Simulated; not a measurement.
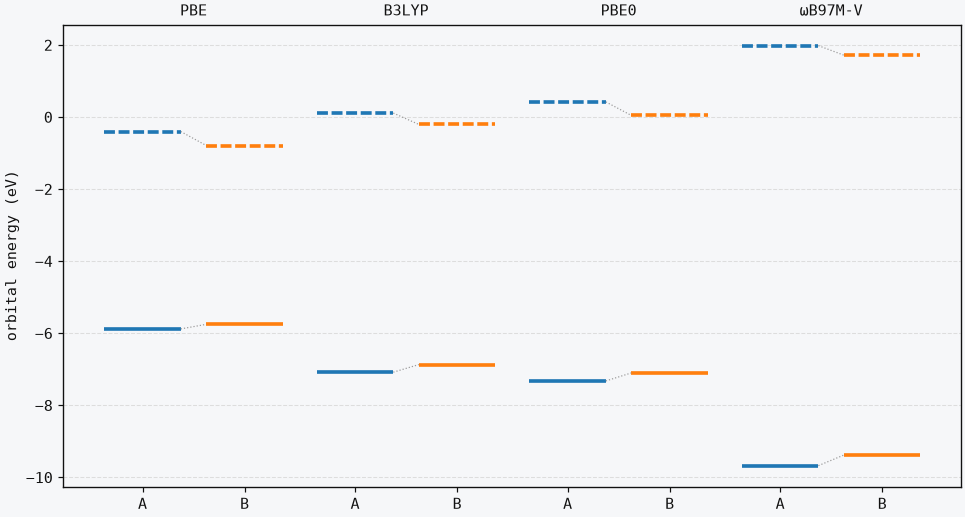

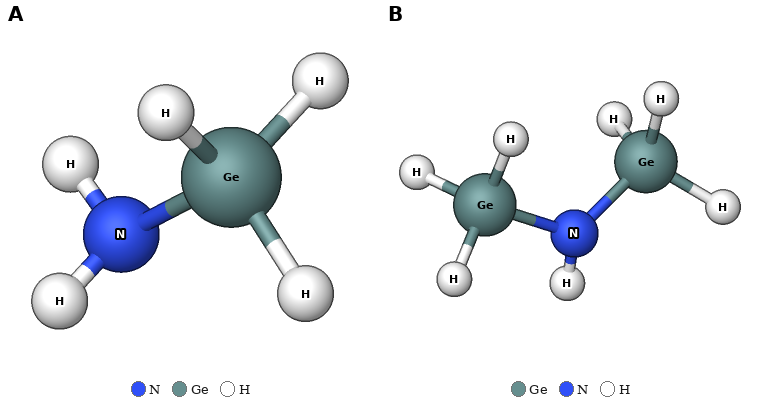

One change: A, GeNH₅ (SMILES [NH2][GeH3]), becomes B, Ge₂NH₇ (SMILES [GeH3][NH][GeH3]). H on N is replaced by GeH₃. HOMO (solid) and LUMO (dashed) computed in def2-TZVPP at PBE0-D4/def2-TZVP geometries, both minima by their frequencies, gas phase. Empty levels above zero depend strongly on the basis.

### What does the change do to HOMO and LUMO?

PBE: the HOMO rises by 0.13 eV, the LUMO falls by 0.39 eV, and the separation goes from 5.48 to 4.96 eV. B3LYP: the HOMO rises by 0.21 eV, the LUMO falls by 0.32 eV, and the separation goes from 7.19 to 6.67 eV. PBE0: the HOMO rises by 0.22 eV, the LUMO falls by 0.38 eV, and the separation goes from 7.75 to 7.15 eV. ωB97M-V: the HOMO rises by 0.29 eV, the LUMO falls by 0.27 eV, and the separation goes from 11.66 to 11.10 eV.

### Do the functionals agree on the effect?

They agree on the direction for both levels; the HOMO shift lies between 0.13 and 0.29 eV and the LUMO shift between −0.39 and −0.27 eV, while the separations themselves differ by up to 6.2 eV between functionals.
